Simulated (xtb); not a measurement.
**Frequency calculation of In$_{2}$N$_{2}$H$_{4}$Br$_{4}$ (part 2 of 2)**

In$_{2}$N$_{2}$H$_{4}$Br$_{4}$; GFN2-xTB (xtb 6.7.1). The geometry was optimised with GFN2-xTB.

Geometry of the input (Å):
```
In -0.3452  -0.8494  -1.3773
Br -1.2527  0.5327  -3.1955
Br 0.1459  -3.2526  -1.2212
N  -1.4086  -0.2558  0.5109
In 0.3437  0.8535  1.3752
Br 1.2510  -0.5164  3.2033
Br -0.1510  3.2547  1.2037
N  1.4102  0.2515  -0.5084
H  -1.7166  -1.0473  1.0771
H  -2.2320  0.3270  0.3557
H  2.2285  -0.3374  -0.3487
H  1.7267  1.0395  -1.0748
```

**The program's output, continued**
```
 ---------------------------------------------------------------------------
     1  49 In   3.112 --     2 Br   1.007     3 Br   1.007     4 N    0.517
                             8 N    0.517
     2  35 Br   1.354 --     1 In   1.007     3 Br   0.159
     3  35 Br   1.352 --     1 In   1.007     2 Br   0.159
     4   7 N    3.360 --    10 H    0.922     9 H    0.922     1 In   0.517
                             5 In   0.517     8 N    0.119
     5  49 In   3.112 --     7 Br   1.007     6 Br   1.006     8 N    0.517
                             4 N    0.517
     6  35 Br   1.351 --     5 In   1.006     7 Br   0.159
     7  35 Br   1.354 --     5 In   1.007     6 Br   0.159
     8   7 N    3.360 --    12 H    0.922    11 H    0.922     5 In   0.517
                             1 In   0.517     4 N    0.119
Refinement of some symmetry elements was terminated before convergence was reached.
Some symmetry elements may remain unidentified.
Molecule has the following symmetry elements: (i) 3*(C2) 3*(sigma)
It seems to be the D2h point group
     9   1 H    0.963 --     4 N    0.922
    10   1 H    0.963 --     4 N    0.922
    11   1 H    0.963 --     8 N    0.922
    12   1 H    0.963 --     8 N    0.922
 ---------------------------------------------------------------------------

Topologies differ in total number of bonds
Writing topology from bond orders to xtbtopo.mol

molecular dipole:
                 x           y           z       tot (Debye)
 q only:        0.001      -0.003       0.001
   full:        0.003      -0.007       0.004       0.022
molecular quadrupole (traceless):
                xx          xy          yy          xz          yz          zz
 q only:       11.136       3.125      -6.269      -6.576      -1.501      -4.867
  q+dip:       26.567       9.559     -17.545     -15.673       0.744      -9.022
   full:       27.212      11.906     -20.570     -16.035       5.121      -6.642

           -------------------------------------------------
          |               Frequency Printout                |
           -------------------------------------------------
 projected vibrational frequencies (cm⁻¹)
eigval :       -0.00    -0.00     0.00     0.00     0.00     0.00
eigval :       14.16    21.44    35.81    41.76    50.56    52.62
eigval :       53.84    93.05   107.31   108.47   203.70   216.53
eigval :      260.20   275.41   276.93   284.54   347.26   365.79
eigval :      388.29   454.80   662.65   677.29   773.25   788.37
eigval :     1444.00  1444.69  3280.03  3282.49  3285.09  3291.37
 reduced masses (amu)
   1: 87.02   2: 83.77   3: 89.23   4: 83.91   5: 86.89   6: 85.64   7: 76.04   8: 79.89
   9: 80.51  10: 90.88  11: 88.29  12:102.78  13: 90.28  14: 13.15  15: 99.57  16: 18.11
  17: 76.77  18: 87.97  19: 18.49  20: 94.42  21: 98.20  22: 31.57  23: 26.87  24: 19.04
  25:  4.27  26: 10.05  27:  1.02  28:  1.80  29:  3.08  30:  3.03  31:  2.08  32:  1.99
  33:  2.09  34:  2.08  35:  1.54  36:  1.54
 IR intensities (km·mol⁻¹)
   1:  0.00   2:  0.00   3:  0.00   4:  0.00   5:  0.00   6:  0.00   7:  1.06   8:  0.00
   9:  0.00  10:  0.00  11: 20.32  12:  0.00  13: 17.85  14:  0.00  15:  0.00  16:  0.24
  17:  0.14  18:  0.00  19:  0.00  20:  3.54  21:  0.00  22:154.18  23: 30.38  24:  0.00
  25:  0.00  26:209.83  27:  0.00  28:  0.00  29:  0.00  30:363.61  31:109.57  32:  0.00
  33:  0.02  34:  3.23  35:  0.03  36: 38.34
 Raman intensities (Ä⁴*amu⁻¹)
   1:  0.00   2:  0.00   3:  0.00   4:  0.00   5:  0.00   6:  0.00   7:  0.00   8:  0.00
   9:  0.00  10:  0.00  11:  0.00  12:  0.00  13:  0.00  14:  0.00  15:  0.00  16:  0.00
  17:  0.00  18:  0.00  19:  0.00  20:  0.00  21:  0.00  22:  0.00  23:  0.00  24:  0.00
  25:  0.00  26:  0.00  27:  0.00  28:  0.00  29:  0.00  30:  0.00  31:  0.00  32:  0.00
  33:  0.00  34:  0.00  35:  0.00  36:  0.00
 output can be read by thermo (or use thermo option).
 writing <g98.out> molden fake output.
 recommended (thermochemical) frequency scaling factor: 1.0
           -------------------------------------------------
          |             Thermodynamic Functions             |
           -------------------------------------------------

d2h symmetry found (for desy threshold:  0.50E-01) used in thermo

          ...................................................
          :                      SETUP                      :
          :.................................................:
          :  # frequencies                          30      :
          :  # imaginary freq.                       0      :
          :  linear?                             false      :
          :  only rotor calc.                    false      :
          :  symmetry                              d2h      :
          :  rotational number                       4      :
          :  scaling factor                  1.0000000      :
          :  rotor cutoff                   50.0000000 cm⁻¹ :
          :  imag. cutoff                  -20.0000000 cm⁻¹ :
          :.................................................:

    mode    ω/cm⁻¹     T·S(HO)/kcal·mol⁻¹    T·S(FR)/kcal·mol⁻¹   T·S(vib)
   ------------------------------------------------------------------------
       1     14.16    -2.18242 (  0.64%)    -1.43015 ( 99.36%)    -1.43496
       2     21.44    -1.93696 (  3.27%)    -1.30739 ( 96.73%)    -1.32796
       3     35.81    -1.63343 ( 20.82%)    -1.15542 ( 79.18%)    -1.25496
       4     41.76    -1.54254 ( 32.74%)    -1.10985 ( 67.26%)    -1.25149
       5     50.56    -1.42976 ( 51.11%)    -1.05323 ( 48.89%)    -1.24567
       6     52.62    -1.40624 ( 55.08%)    -1.04141 ( 44.92%)    -1.24237
       7     53.84    -1.39270 ( 57.34%)    -1.03460 ( 42.66%)    -1.23995
       8     93.05    -1.07182 ( 92.30%)    -0.87253 (  7.70%)    -1.05648
       9    107.31    -0.98895 ( 95.50%)    -0.83029 (  4.50%)    -0.98181
      10    108.47    -0.98271 ( 95.68%)    -0.82710 (  4.32%)    -0.97599
      11    203.70    -0.62595 ( 99.64%)    -0.64044 (  0.36%)    -0.62600
      12    216.53    -0.59269 ( 99.72%)    -0.62233 (  0.28%)    -0.59277
      13    260.20    -0.49506 ( 99.86%)    -0.56792 (  0.14%)    -0.49516
      14    275.41    -0.46570 ( 99.89%)    -0.55108 (  0.11%)    -0.46580
      15    276.93    -0.46289 ( 99.89%)    -0.54945 (  0.11%)    -0.46298
      16    284.54    -0.44909 ( 99.90%)    -0.54143 (  0.10%)    -0.44917
   ------------------------------------------------------------------------

   temp. (K)  partition function   enthalpy   heat capacity  entropy
                                   cal/mol     cal/K/mol   cal/K/mol   J/K/mol
 298.15  VIB  0.154E+09             8049.555     34.630     55.889
         ROT  0.287E+07              888.752      2.981     32.531
         INT  0.441E+15             8938.307     37.611     88.419
         TR   0.136E+29             1481.254      4.968     44.944
         TOT                       10419.5610    42.5795   133.3634   557.9925

       T/K    H(0)-H(T)+PV         H(T)/Eh          T*S/Eh         G(T)/Eh
   ------------------------------------------------------------------------
    298.15    0.166046E-01    0.680495E-01    0.633653E-01    0.468428E-02
   ------------------------------------------------------------------------

         :::::::::::::::::::::::::::::::::::::::::::::::::::::
         ::                  THERMODYNAMIC                  ::
         :::::::::::::::::::::::::::::::::::::::::::::::::::::
         :: total free energy         -26.921502171579 Eh   ::
         ::.................................................::
         :: total energy              -26.926186449082 Eh   ::
         :: zero point energy           0.051444912946 Eh   ::
         :: G(RRHO) w/o ZPVE           -0.046760635442 Eh   ::
         :: G(RRHO) contrib.            0.004684277504 Eh   ::
         :::::::::::::::::::::::::::::::::::::::::::::::::::::

           -------------------------------------------------
          | TOTAL ENERGY              -26.926186449082 Eh   |
          | TOTAL ENTHALPY            -26.858136908806 Eh   |
          | TOTAL FREE ENERGY         -26.921502171579 Eh   |
          | GRADIENT NORM               0.000134903428 Eh/α |
          | HOMO-LUMO GAP               3.143012619495 eV   |
           -------------------------------------------------

------------------------------------------------------------------------
------------------------------------------------------------------------
 total:
 *  cpu-time:     0 d,  0 h,  0 min,  3.096 sec
 * ratio c/w:     0.999 speedup
 SCF:
 *  cpu-time:     0 d,  0 h,  0 min,  0.052 sec
 * ratio c/w:     0.999 speedup
 analytical hessian:
 *  cpu-time:     0 d,  0 h,  0 min,  3.014 sec
 * ratio c/w:     1.000 speedup
```

**File vibspectrum**
```
$vibrational spectrum
#  mode     symmetry     wave number   IR intensity    selection rules
#                         cm**(-1)      (km*mol⁻¹)        IR
     1                      -0.00         0.00000          -
     2                      -0.00         0.00000          -
     3                       0.00         0.00000          -
     4                       0.00         0.00000          -
     5                       0.00         0.00000          -
     6                       0.00         0.00000          -
     7        a             14.16         1.06289         YES
     8        a             21.44         0.00093         NO
     9        a             35.81         0.00014         NO
    10        a             41.76         0.00072         NO
    11        a             50.56        20.31785         YES
    12        a             52.62         0.00347         NO
    13        a             53.84        17.85036         YES
    14        a             93.05         0.00004         NO
    15        a            107.31         0.00005         NO
    16        a            108.47         0.24181         YES
    17        a            203.70         0.13727         YES
    18        a            216.53         0.00001         NO
    19        a            260.20         0.00004         NO
    20        a            275.41         3.53905         YES
    21        a            276.93         0.00465         NO
    22        a            284.54       154.17610         YES
    23        a            347.26        30.37514         YES
    24        a            365.79         0.00200         NO
    25        a            388.29         0.00254         NO
    26        a            454.80       209.82773         YES
    27        a            662.65         0.00028         NO
    28        a            677.29         0.00006         NO
    29        a            773.25         0.00010         NO
    30        a            788.37       363.61491         YES
    31        a           1444.00       109.56592         YES
    32        a           1444.69         0.00420         NO
    33        a           3280.03         0.01574         YES
    34        a           3282.49         3.23269         YES
    35        a           3285.09         0.02865         YES
    36        a           3291.37        38.33699         YES
$end
```

**Standard error**
```
normal termination of xtb
```

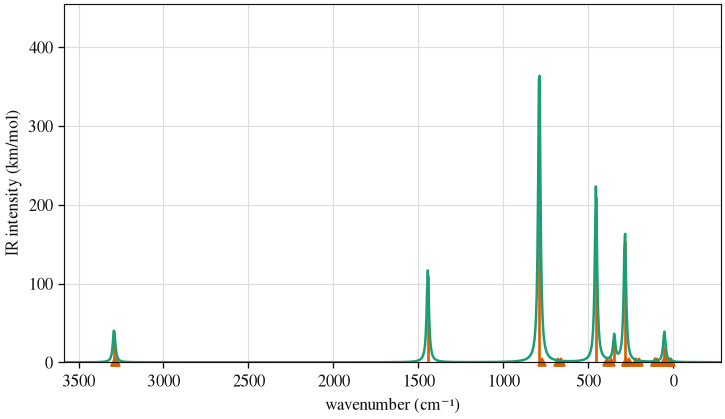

Harmonic infrared spectrum, unscaled: sticks (degenerate modes added up, dark ones marked on the axis) with a Lorentzian envelope of 16 cm⁻¹ full width, scaled to the tallest stick. 30 modes from 14 to 3291 cm⁻¹, none imaginary. The strongest line is at 788 cm⁻¹ (364 km/mol).

**Results in brief**

| quantity | value |
| --- | --- |
| outcome | converged |
| electrons treated | 48 |
| total energy | −26.926186 hartree |
| dispersion energy | −0.016145 hartree |
| basis functions | 72 |
| HOMO | −12.09 eV |
| LUMO | −8.95 eV |
| zero-point energy | 0.051445 hartree |
| dipole moment | 0.02 D |
| wavenumbers, lowest and highest | 14 and 3291 cm⁻¹ |
| hardware | 1 thread of Intel Xeon @ 2.50GHz (Skylake/Cascade Lake), 189 GiB of memory available, shared host |
| wall time | 3.2 s |
| peak memory | 0.072 GiB |

**Notes**

Settings noted for this run: method = gfn2-xtb; task = frequencies; x = {"symmetry_threshold": 0.05}; geo = {"prev": "A"}.
